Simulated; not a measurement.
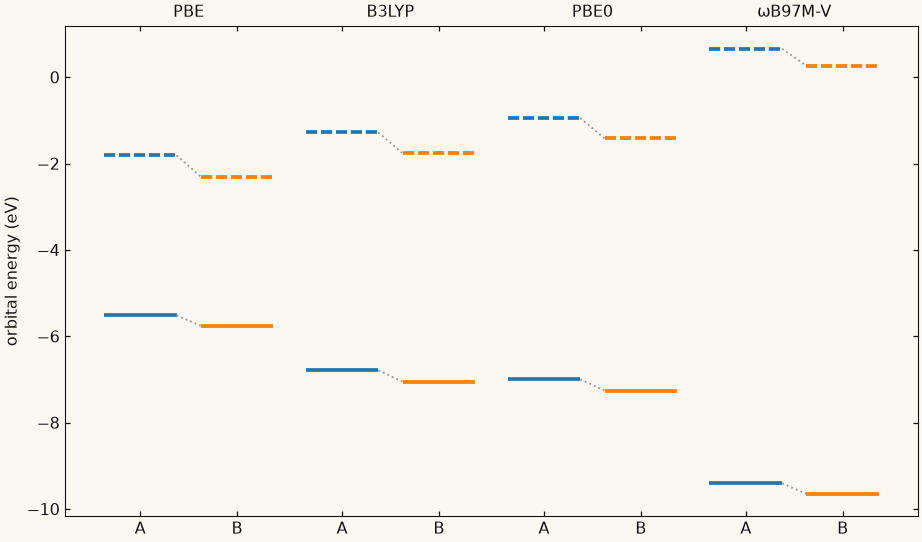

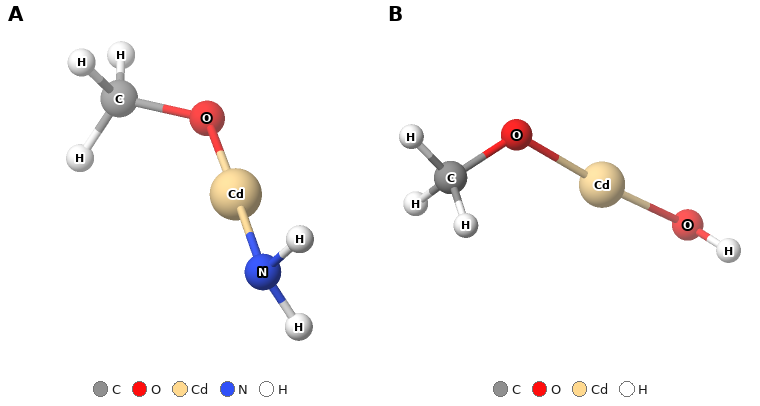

One change: A, CH₅CdNO (SMILES C[O][Cd][NH2]), becomes B, CH₄CdO₂ (SMILES C[O][Cd][OH]). NH₂ on Cd is replaced by OH. HOMO (solid) and LUMO (dashed) computed in def2-TZVPP at PBE0-D4/def2-TZVP geometries, both minima by their frequencies, gas phase. Empty levels above zero depend strongly on the basis.

What does the change do to HOMO and LUMO?

PBE: the HOMO falls by 0.25 eV, the LUMO falls by 0.50 eV, and the separation goes from 3.70 to 3.45 eV. B3LYP: the HOMO falls by 0.27 eV, the LUMO falls by 0.48 eV, and the separation goes from 5.51 to 5.29 eV. PBE0: the HOMO falls by 0.26 eV, the LUMO falls by 0.47 eV, and the separation goes from 6.05 to 5.84 eV. ωB97M-V: the HOMO falls by 0.24 eV, the LUMO falls by 0.40 eV, and the separation goes from 10.06 to 9.91 eV.

Do the functionals agree on the effect?

They agree on the direction for both levels; the HOMO shift lies between −0.27 and −0.24 eV and the LUMO shift between −0.50 and −0.40 eV, while the separations themselves differ by up to 6.5 eV between functionals.

Note: core potentials past krypton; one conformer of each flexible molecule.
